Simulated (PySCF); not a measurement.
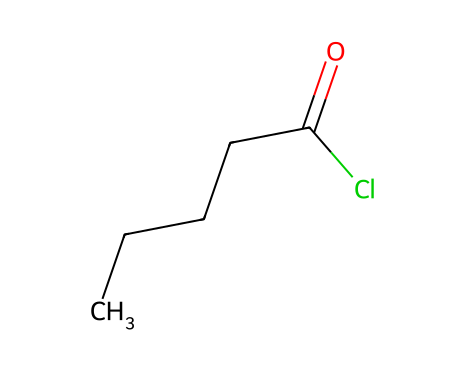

Structural formula above. Computed geometry: PBE0-D3(BJ)/def2-TZVP optimisation. No frequency run is at hand to confirm it as a minimum.

Describe the 3D structure.

It has 16 atoms: 5 carbon, 9 hydrogen, 1 chlorine and 1 oxygen (C5H9ClO). SMILES: `CCCCC(=O)Cl`. It has no ring. Among its groups: C–Cl bond. Coordination: 4 C tetrahedral; 1 C trigonal planar.

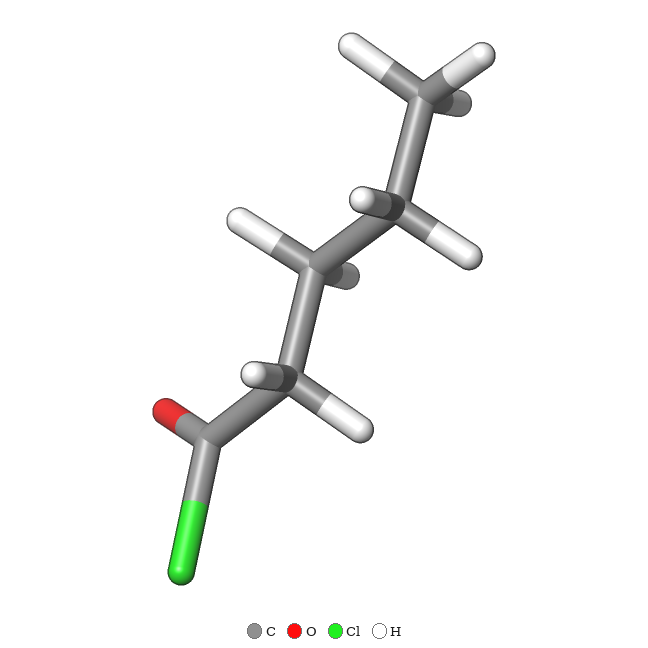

Run time: the PBE0-D3(BJ)/def2-TZVP geometry optimisation behind this (16 atoms in its input) took 11 min of wall time on 2 threads of Intel Xeon at 2.5 GHz, with a peak memory of 1.6 GiB. The host was shared with other jobs.
